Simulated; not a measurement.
# What passes: Ge chain with a Si atom on top of one atom

The transmission of a Ge chain with a Si atom on top of one atom, at zero bias (LDA). The grey steps count the channels that the perfect lead has open at each energy, the most that could pass. The atoms stand where they were built, without relaxation. Both spins are treated alike.

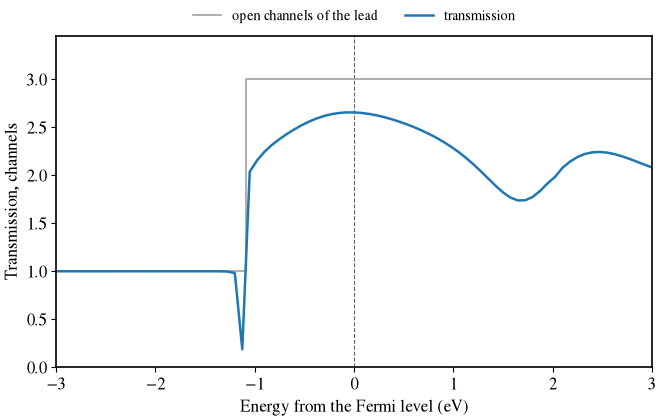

At the Fermi level the lead offers three channels for each spin, of which 2.65 get through. That makes a conductance of 2.65 G₀ (G₀ = 2e²/h). From −3.0 to −1.2 eV over 95 % of what the lead offers passes. The leads are straight, evenly spaced chains, which a free chain of such atoms needn't be.

Values given without a source come from calculations.

The run (SCF and transmission, LDA, SiGe11, 12 atoms, k-mesh 1×1×3, cutoff 420 eV) took 24 min on 2 threads of Arm Neoverse V2, shared host.
